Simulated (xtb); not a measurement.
## C$_{2}$HCl$_{2}$Ga: geometry relaxation (part 1 of 3)

C$_{2}$HCl$_{2}$Ga (GaCl2(CCH)), computed with GFN2-xTB (xtb 6.7.1).

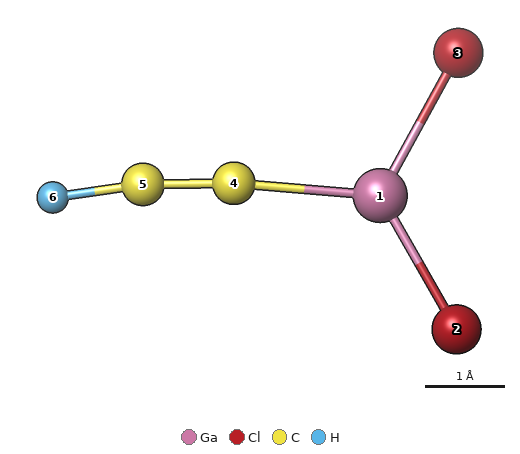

Fig. 1: The structure as given in the input (ball-and-stick view, seen on its broad side; atoms are numbered from 1 in the order of the input). Sticks mark near contacts. Bond lengths as drawn: Cl–Ga 1.98 to 2.11 Å, C–C 1.17 Å, C–Ga 1.88 Å and C–H 1.17 Å.

**Input (input.xyz)**
```
6

Ga     0.655440     0.972930     0.074160
Cl     2.636850     0.972370     0.102990
Cl    -0.456330     2.758440    -0.052490
C     -0.402160    -0.585120     0.133890
C     -0.968960    -1.601550     0.056350
H     -1.402660    -2.681930    -0.084170
```

**File input.inp**
```
$opt
   hessian=lindh
$end
```

Command:
```bash
xtb input.xyz -o normal -I input.inp --gfn 2 --parallel 1 > input.out 2> xtb.err
```

**Output**
```
* xtb version 6.7.1
   ID    Z sym.   atoms
    1   31 Ga     1
    2   17 Cl     2, 3
    3    6 C      4, 5
    4    1 H      6

           -------------------------------------------------
          |                Calculation Setup                |
           -------------------------------------------------

          program call               : xtb input.xyz -o normal -I input.inp --gfn 2 --parallel 1
          coordinate file            : input.xyz
          omp threads                :                     1

           -------------------------------------------------
          |                 G F N 2 - x T B                 |
           -------------------------------------------------

      * Hamiltonian:
        H0-scaling (s, p, d)           1.850000    2.230000    2.230000
        zeta-weighting                 0.500000
      * Dispersion:
        s8                             2.700000
        a1                             0.520000
        a2                             5.000000
        s9                             5.000000
      * Repulsion:
        kExp                           1.500000    1.000000
        rExp                           1.000000
      * Coulomb:
        alpha                          2.000000
        third order                    shell-resolved
        anisotropic                    true
        a3                             3.000000
        a5                             4.000000
        cn-shift                       1.200000
        cn-exp                         4.000000
        max-rad                        5.000000

          ...................................................
          :                      SETUP                      :
          :.................................................:
          :  # basis functions                  39          :
          :  # atomic orbitals                  36          :
          :  # shells                           14          :
          :  # electrons                        26          :
          :  max. iterations                   250          :
          :  Hamiltonian                  GFN2-xTB          :
          :  restarted?                      false          :
          :  GBSA solvation                  false          :
          :  PC potential                    false          :
          :  electronic temp.          300.0000000     K    :
          :  accuracy                    1.0000000          :
          :  -> integral cutoff          0.2500000E+02      :
          :  -> integral neglect         0.1000000E-07      :
          :  -> SCF convergence          0.1000000E-05 Eh   :
          :  -> wf. convergence          0.1000000E-03 e    :
          :  Broyden damping             0.4000000          :
          :  net charge                          0          :
          :  unpaired electrons                  0          :
          ...................................................

 iter      E             dE          RMSdq      gap      omega  full diag
   1    -15.2666616 -0.152667E+02  0.227E+01    4.86       0.0  T
   2    -15.2838087 -0.171471E-01  0.132E+01    4.85       1.0  T
   3    -15.2496164  0.341923E-01  0.352E+00    4.54       1.0  T
   4    -15.2578821 -0.826572E-02  0.212E+00    4.75       1.0  T
   5    -15.2873510 -0.294690E-01  0.387E-01    4.75       1.0  T
   6    -15.2874631 -0.112096E-03  0.173E-01    4.73       1.0  T
   7    -15.2874703 -0.719389E-05  0.597E-02    4.74       1.0  T
   8    -15.2874718 -0.151063E-05  0.207E-02    4.74       2.0  T
   9    -15.2874724 -0.595634E-06  0.102E-02    4.74       4.0  T
  10    -15.2874726 -0.124415E-06  0.904E-03    4.74       4.5  T
  11    -15.2874727 -0.159388E-06  0.304E-03    4.74      13.4  T
  12    -15.2874727 -0.274347E-07  0.886E-04    4.74      46.1  T
  13    -15.2874727 -0.100183E-08  0.578E-04    4.74      70.7  T

   *** convergence criteria satisfied after 13 iterations ***

         #    Occupation            Energy/Eh            Energy/eV
      -------------------------------------------------------------
         1        2.0000           -1.0804364             -29.4002
       ...           ...                  ...                  ...
         7        2.0000           -0.4707127             -12.8087
         8        2.0000           -0.4701958             -12.7947
         9        2.0000           -0.4627729             -12.5927
        10        2.0000           -0.4595703             -12.5055
        11        2.0000           -0.4520326             -12.3004
        12        2.0000           -0.4465175             -12.1504
        13        2.0000           -0.4425004             -12.0410 (HOMO)
        14                         -0.2681797              -7.2975 (LUMO)
        15                         -0.2245360              -6.1099
        16                         -0.2015741              -5.4851
        17                         -0.0997698              -2.7149
        18                         -0.0198569              -0.5403
       ...                                ...                  ...
        36                          1.5875644              43.1998
      -------------------------------------------------------------
                  HL-Gap            0.1743207 Eh            4.7435 eV
             Fermi-level           -0.3553401 Eh           -9.6693 eV

 SCC (total)                   0 d,  0 h,  0 min,  0.017 sec
 SCC setup                      ...        0 min,  0.000 sec (  1.059%)
 Dispersion                     ...        0 min,  0.000 sec (  0.369%)
 classical contributions        ...        0 min,  0.000 sec (  0.127%)
 integral evaluation            ...        0 min,  0.003 sec ( 16.029%)
 iterations                     ...        0 min,  0.009 sec ( 53.237%)
 molecular gradient             ...        0 min,  0.005 sec ( 27.635%)
 printout                       ...        0 min,  0.000 sec (  1.384%)

         :::::::::::::::::::::::::::::::::::::::::::::::::::::
         ::                     SUMMARY                     ::
         :::::::::::::::::::::::::::::::::::::::::::::::::::::
         :: total energy             -15.115866509470 Eh    ::
         :: gradient norm              0.180761178122 Eh/a0 ::
         :: HOMO-LUMO gap              4.743507409660 eV    ::
         ::.................................................::
         :: SCC energy               -15.287469306805 Eh    ::
         :: -> isotropic ES            0.016997238172 Eh    ::
         :: -> anisotropic ES         -0.000822280761 Eh    ::
         :: -> anisotropic XC          0.007661776941 Eh    ::
         :: -> dispersion             -0.004807062386 Eh    ::
         :: repulsion energy           0.171602797335 Eh    ::
         :: add. restraining           0.000000000000 Eh    ::
         :: total charge              -0.000000000000 e     ::
         :::::::::::::::::::::::::::::::::::::::::::::::::::::

      -----------------------------------------------------------
     |                   =====================                   |
     |                        A N C O P T                        |
     |                   =====================                   |
     |               Approximate Normal Coordinate               |
     |                Rational Function Optimizer                |
      -----------------------------------------------------------
      -----------------------------------------------------------
     |                   =====================                   |
     |                        A N C O P T                        |
     |                   =====================                   |
     |               Approximate Normal Coordinate               |
     |                Rational Function Optimizer                |
      -----------------------------------------------------------

          ...................................................
          :                      SETUP                      :
          :.................................................:
          :   optimization level            normal          :
          :   max. optcycles                   200          :
          :   ANC micro-cycles                  20          :
          :   degrees of freedom                12          :
          :.................................................:
          :   RF solver                   davidson          :
          :   write xtbopt.log                true          :
          :   linear?                        false          :
          :   energy convergence         0.5000000E-05 Eh   :
          :   grad. convergence          0.1000000E-02 Eh/α :
          :   maxmium RF displ.          1.0000000          :
          :   Hlow (freq-cutoff)         0.1000000E-01      :
          :   Hmax (freq-cutoff)         5.0000000          :
          :   S6 in model hess.         20.0000000          :
          ...................................................

generating ANC from exact Hessian ...
Using Lindh-Hessian (2007)
 Shifting diagonal of input Hessian by    9.8834693475652359E-003
 Lowest  eigenvalues of input Hessian
    0.000000    0.000000    0.000000    0.000000    0.000000    0.000000
    0.010000    0.010476    0.014931    0.084002    0.108710    0.141189
    0.348209    0.590441    0.689605    1.229265    1.498577    2.602749
 Highest eigenvalues
    0.348209    0.590441    0.689605    1.229265    1.498577    2.602749

........................................................................
.............................. CYCLE    1 ..............................
........................................................................

 iter      E             dE          RMSdq      gap      omega  full diag
   1    -15.2874727 -0.152875E+02  0.746E-04    4.74       0.0  T
   2    -15.2874727 -0.195230E-09  0.525E-04    4.74      77.7  T
   3    -15.2874727  0.248935E-09  0.383E-04    4.74     106.7  T
     SCC iter.                  ...        0 min,  0.003 sec
     gradient                   ...        0 min,  0.005 sec
 * total energy  :   -15.1158665 Eh     change       -0.4070468E-09 Eh
   gradient norm :     0.1807613 Eh/α   predicted     0.0000000E+00 (-100.00%)
   displ. norm   :     0.1586099 α      lambda       -0.2065170E-01
   maximum displ.:     0.1004369 α      in ANC's #9, #3, #12, ...

........................................................................
.............................. CYCLE    2 ..............................
........................................................................

 iter      E             dE          RMSdq      gap      omega  full diag
   1    -15.2725228 -0.152725E+02  0.884E-01    4.65       0.0  T
   2    -15.2725577 -0.349842E-04  0.493E-01    4.68       1.0  T
   3    -15.2722682  0.289585E-03  0.253E-01    4.69       1.0  T
   4    -15.2724614 -0.193235E-03  0.143E-01    4.69       1.0  T
   5    -15.2725848 -0.123409E-03  0.165E-02    4.69       2.5  T
   6    -15.2725851 -0.316186E-06  0.116E-02    4.69       3.5  T
   7    -15.2725853 -0.168972E-06  0.645E-03    4.69       6.3  T
   8    -15.2725853 -0.558382E-07  0.369E-03    4.69      11.1  T
   9    -15.2725854 -0.152670E-07  0.733E-04    4.69      55.7  T
  10    -15.2725854 -0.106790E-08  0.439E-04    4.69      93.1  T
     SCC iter.                  ...        0 min,  0.008 sec
     gradient                   ...        0 min,  0.005 sec
 * total energy  :   -15.1286135 Eh     change       -0.1274702E-01 Eh
   gradient norm :     0.0482844 Eh/α   predicted    -0.1058562E-01 ( -16.96%)
   displ. norm   :     0.1762442 α      lambda       -0.4473564E-02
   maximum displ.:     0.1167424 α      in ANC's #1, #9, #2, ...

........................................................................
.............................. CYCLE    3 ..............................
........................................................................

 iter      E             dE          RMSdq      gap      omega  full diag
   1    -15.2788515 -0.152789E+02  0.822E-01    4.59       0.0  T
   2    -15.2788839 -0.324097E-04  0.428E-01    4.62       1.0  T
   3    -15.2785495  0.334340E-03  0.277E-01    4.64       1.0  T
   4    -15.2788635 -0.313974E-03  0.106E-01    4.63       1.0  T
   5    -15.2789215 -0.580100E-04  0.189E-02    4.63       2.2  T
   6    -15.2789218 -0.317309E-06  0.135E-02    4.63       3.0  T
   7    -15.2789220 -0.173430E-06  0.750E-03    4.63       5.4  T
   8    -15.2789221 -0.618241E-07  0.379E-03    4.63      10.8  T
   9    -15.2789221 -0.177154E-07  0.144E-03    4.63      28.3  T
  10    -15.2789221 -0.315135E-08  0.291E-04    4.63     140.3  T
  11    -15.2789221 -0.813767E-10  0.196E-04    4.63     208.5  T
     SCC iter.                  ...        0 min,  0.008 sec
     gradient                   ...        0 min,  0.005 sec
 * total energy  :   -15.1306474 Eh     change       -0.2033839E-02 Eh
   gradient norm :     0.0389851 Eh/α   predicted    -0.2306263E-02 (  13.39%)
   displ. norm   :     0.2776412 α      lambda       -0.2567544E-02
   maximum displ.:     0.1965324 α      in ANC's #3, #1, #2, ...

........................................................................
.............................. CYCLE    4 ..............................
........................................................................
```

Cost: the xtb run behind this (6 atoms in its input) took 0.38 s of wall time on one thread of Intel Xeon at 2.5 GHz (Skylake/Cascade Lake). The host was shared with other jobs.
